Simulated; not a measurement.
# Calculations on SiNH6Br

## 1. Relaxation

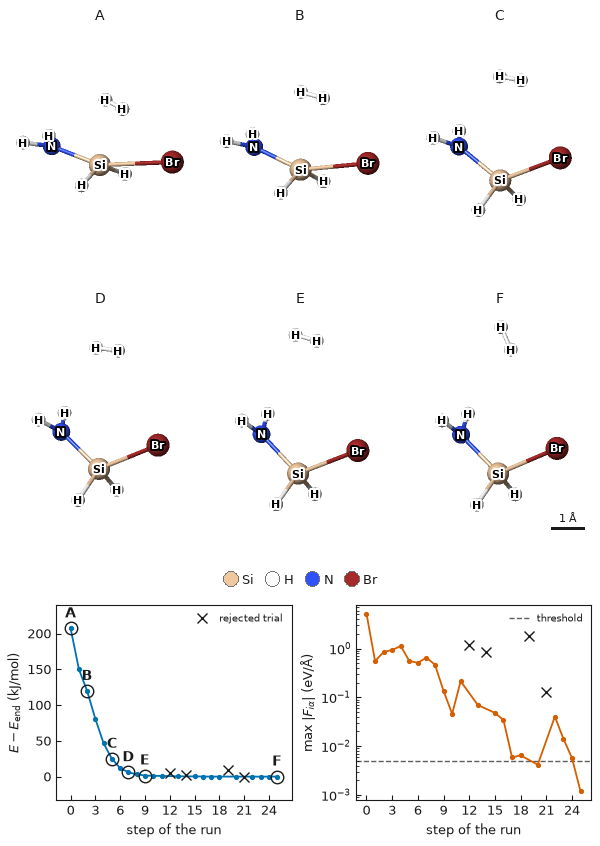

Frames of a relaxation of SiNH6Br (started from a transition state, displaced along its imaginary mode), marked on the history of the run. The picture is a ball-and-stick view, seen at a tilt.

Computed with RKS PBE0-D4/def2-TZVP.

Input
```yaml
crystal:
  periodic: [false, false, false]
  atoms:
    - {symbol: Si, position_ang: [-0.429141, -0.304511, 0.306443]}
    - {symbol: H, position_ang: [1.521990, 0.263492, 0.132291]}
    - {symbol: H, position_ang: [-0.540008, -1.647561, -0.283711]}
    - {symbol: H, position_ang: [-1.067812, 0.632297, 1.243955]}
    - {symbol: N, position_ang: [-0.520957, 0.643797, -1.140576]}
    - {symbol: H, position_ang: [1.474798, -0.099766, 0.657882]}
    - {symbol: Br, position_ang: [0.604202, -1.422302, 2.330991]}
    - {symbol: H, position_ang: [-0.678532, 1.645427, -1.169358]}
    - {symbol: H, position_ang: [-0.364640, 0.289327, -2.078018]}
basis:
  gaussian: {orbitals: def2-TZVP}
hamiltonian: {xc: pbe0, dispersion: d4}
relax: {f_tol: 0.005, max_steps: 200}
```

Launched with:
```bash
dft run in.yaml --threads 4 --pin off --events-out ev --progress --plain --max-ram 9574MiB
```

**Describe the path.**

The energy falls by 207.1 kJ/mol in 21 accepted moves (25 points after the start). Largest force component: 5.2 eV/Å at the start, 0.0012 eV/Å at the end. The line search rejected the trial steps at points 12, 14, 19, 21 of the run, counted from 0. The forces were under the threshold at step 20 (counted from 0), but the run went on from there. The largest move after the best rigid fit is that of H2, 1.71 Å. Largest moves by element: H 1.71 Å, Si 0.80 Å, Br 0.55 Å, N 0.35 Å. Near-neighbour distances that change, for instance: Si1–H2 2.040 → 4.529 Å, Si1–H6 1.947 → 3.885 Å, H6–Br7 2.304 → 3.354 Å, Si1–Br7 2.533 → 2.244 Å. Among the angles between lasting bonds that change: N5–Si1–Br7 158.5° → 115.2°, H3–Si1–H4 143.5° → 113.4°, H3–Si1–Br7 87.0° → 105.5°. From step 0 to 2: H6 moves most (0.34 Å), energy −87.5 kJ/mol. From step 2 to 5: H atoms move most (0.57 Å), energy −94.8 kJ/mol. From step 5 to 7: H6 moves most (0.39 Å), energy −18.8 kJ/mol. From step 7 to 9: H2 moves most (0.40 Å), energy −4.52 kJ/mol. From step 9 to 25: H6 moves most (0.35 Å), energy −1.54 kJ/mol.

## 2. Relaxation

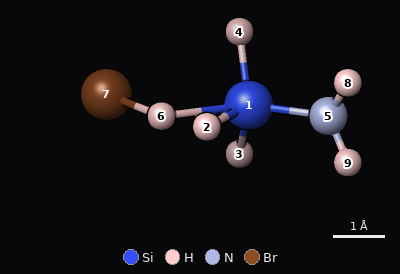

SiNH$_{6}$Br (started from a transition state, displaced along its imaginary mode), before the relaxation. Style: ball-and-stick. Shown at a tilt.

The calculation used RKS PBE0-D4/def2-TZVP.

Input
```yaml
crystal:
  periodic: [false, false, false]
  atoms:
    - {symbol: Si, position_ang: [-0.236430, -0.117926, 0.094175]}
    - {symbol: H, position_ang: [1.230398, 0.152291, 0.197588]}
    - {symbol: H, position_ang: [-0.441994, -1.554201, -0.193495]}
    - {symbol: H, position_ang: [-0.928832, 0.550813, 1.217197]}
    - {symbol: N, position_ang: [-0.660222, 0.727743, -1.313941]}
    - {symbol: H, position_ang: [1.267493, -0.445293, 1.102443]}
    - {symbol: Br, position_ang: [0.918601, -1.396246, 2.401020]}
    - {symbol: H, position_ang: [-0.733275, 1.727617, -1.292712]}
    - {symbol: H, position_ang: [-0.415839, 0.355402, -2.212375]}
basis:
  gaussian: {orbitals: def2-TZVP}
hamiltonian: {xc: pbe0, dispersion: d4}
relax: {f_tol: 0.005, max_steps: 200}
```

Launched with:
```bash
dft run in.yaml --threads 4 --pin off --events-out ev --progress --plain --max-ram 9574MiB
```

Q: Where does the relaxation end?

A: The atom that moves furthest after the best rigid fit is Br7 (1.20 Å). By element the largest moves are Br 1.20 Å, H 0.89 Å, Si 0.34 Å, N 0.32 Å. Near-neighbour distances that change, for instance: Si1–Br7 2.879 → 4.260 Å, Si1–H6 1.840 → 2.960 Å, H6–Br7 1.647 → 1.431 Å, Si1–N5 1.696 → 1.713 Å. Bond angles that change, for instance: H2–Si1–N5 102.3° → 115.1°, H3–Si1–H4 121.4° → 111.5°, H8–N5–H9 114.0° → 111.1°. The energy falls by 0.782 eV in 19 accepted moves (22 points after the start). The largest force component goes from 1.5 to 0.0031 eV/Å. The line search rejected the trial steps at points 6, 8, 16 of the run, counted from 0.

The structure at the end:

```xyz
9

Si   -0.4626   -0.0112   -0.1430
H     0.9619   -0.0047    0.3393
H    -0.8152   -1.4308   -0.3889
H    -1.2781    0.5695    0.9515
N    -0.7492    0.8827   -1.5760
H     1.5787   -0.8580    1.8255
Br    1.9355   -1.5713    3.0132
H    -0.7422    1.8894   -1.5569
H    -0.4287    0.5346   -2.4648
```

The end point in the same view:

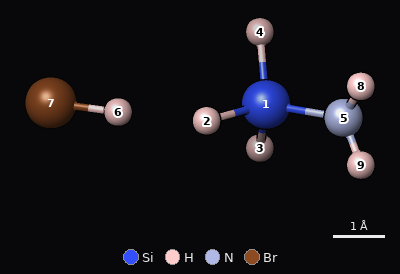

## 3. Reaction

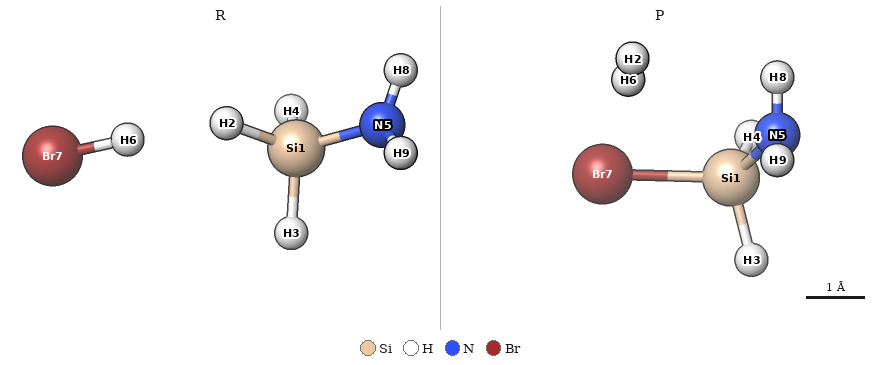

Reactant (R) and product (P) of one elementary step of SiNH$_{6}$Br. Style: ball-and-stick. Shown at a tilt.

Stationary points at PBE0-D4/def2-TZVP, single-point energies with CCSD(T)/CBS, PBE-QIDH, SPW92 (LDA) (def2-TZVPP where no basis is named). The energies are electronic, without zero-point or thermal terms, and both ends are the minima reached downhill from the saddle, with any fragments still in contact. CCSD(T)/CBS stands for a frozen-core estimate: MP2 correlation extrapolated from def2-TZVPP and def2-QZVPP, CCSD(T) minus MP2 from the smaller set.

**What is the transition state like, and how high is the barrier?**

Counted by bonded pieces, R holds HBr + SiH₅N and P holds H₂ + SiH₄BrN. From R over the saddle to P, bonds form: Si1–Br7 (4.26 → 2.71 → 2.24 Å), H2–H6 (1.82 → 0.86 → 0.75 Å). Bonds break: Si1–H2 (1.50 → 1.76 → 4.53 Å), H6–Br7 (1.43 → 1.97 → 3.35 Å). The saddle has one imaginary mode, 517i cm⁻¹. With CCSD(T)/CBS the barrier is 118.3 kJ/mol from R and 208.2 kJ/mol from P, and P lies 89.9 kJ/mol below R.

```
      level  barrier from R (kJ/mol)  barrier from P (kJ/mol)  P less R (kJ/mol)
CCSD(T)/CBS                    118.3                    208.2              −89.9
   PBE-QIDH                    113.0                    201.9              −88.9
SPW92 (LDA)                     69.0                    146.3              −77.3
```

Against CCSD(T)/CBS, PBE-QIDH comes closest on the barrier from R (−5.3 kJ/mol) and SPW92 (LDA) misses most (−49.3 kJ/mol).

The saddle point in the same view, with dashed sticks for the bonds that form or break:

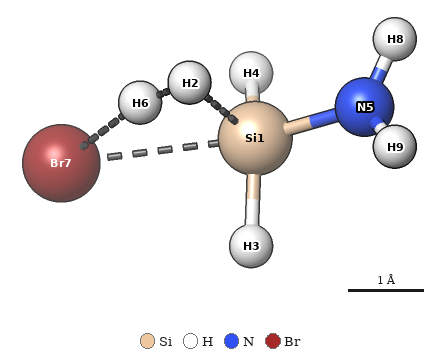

## 4. Path

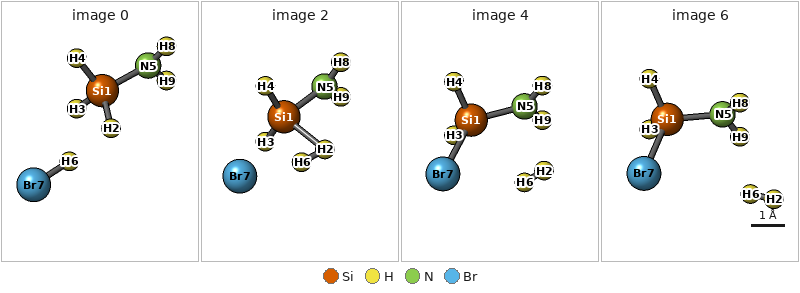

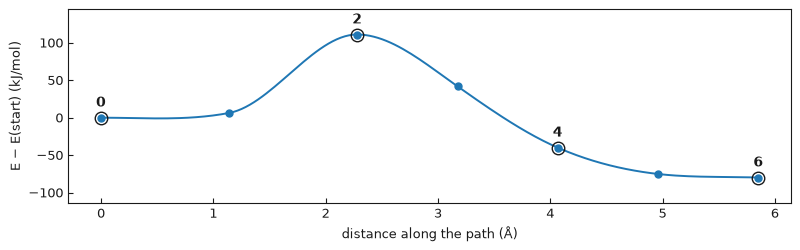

A nudged-elastic-band calculation for SiNH6Br. Images are numbered from 0 (start) to 6 (end). Style: ball-and-stick. Shown from a free direction.

Level of theory: RKS PBE0-D4/def2-SVP. Set-up: 5 movable images; climbing image.

> What happens along the path, and what is the barrier?

Breaking: H6–Br7 (1.43 → 1.97 at the top → 3.35 Å), Si1–H2 (1.50 → 1.79 at the top → 4.53 Å). Forming: H2–H6 (1.82 → 0.87 at the top → 0.75 Å), Si1–Br7 (4.26 → 2.70 at the top → 2.24 Å). The highest point, image 2, lies 111.0 kJ/mol above the start and 190.9 kJ/mol above the end; the end is at −79.9 kJ/mol relative to the start. The band converged in 13 iterations. The largest component of the band force went from 4.1 to 0.03 eV/Å. The climbing image converged on the top of the path. The largest force component is 0.31 eV/Å at the start and 0.39 eV/Å at the end; unless such forces sit on atoms held in place, that end is no minimum, and the barrier measured from it can be far off.

Cost: 4.2 min on 4 threads of Intel Xeon @ 2.50GHz, on a shared host.
